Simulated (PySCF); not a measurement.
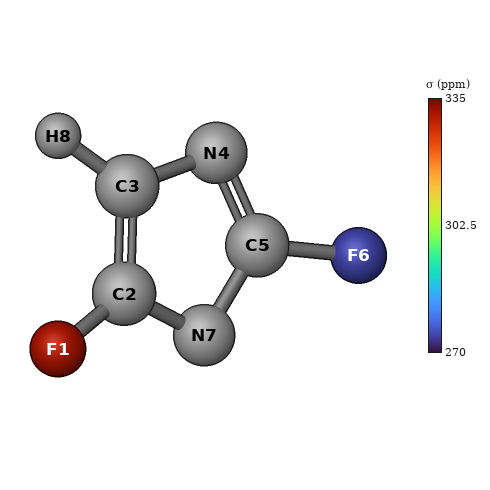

Atoms are coloured by their isotropic NMR shieldings (F only, the others grey). The species has charge −1 and is a spin singlet. Geometry: a frame of a GFN2-xTB molecular-dynamics simulation, not a minimum. Method: GIAO PBE0/pcSseg-1 NMR shielding, non-relativistic, gas phase (PySCF 2.14.0).

List the isotropic NMR shieldings of the F atoms.

```json
{"atom": "F1", "σ (ppm)": "331.0"}
{"atom": "F6", "σ (ppm)": "274.4"}
```

Timing: the PBE0/pcSseg-1 NMR shielding run behind this (8 atoms in its input) took 6.4 s (wall time) on one thread of Arm Neoverse V1, with a peak memory of 0.56 GiB. The host was shared with other jobs, which can slow a run.
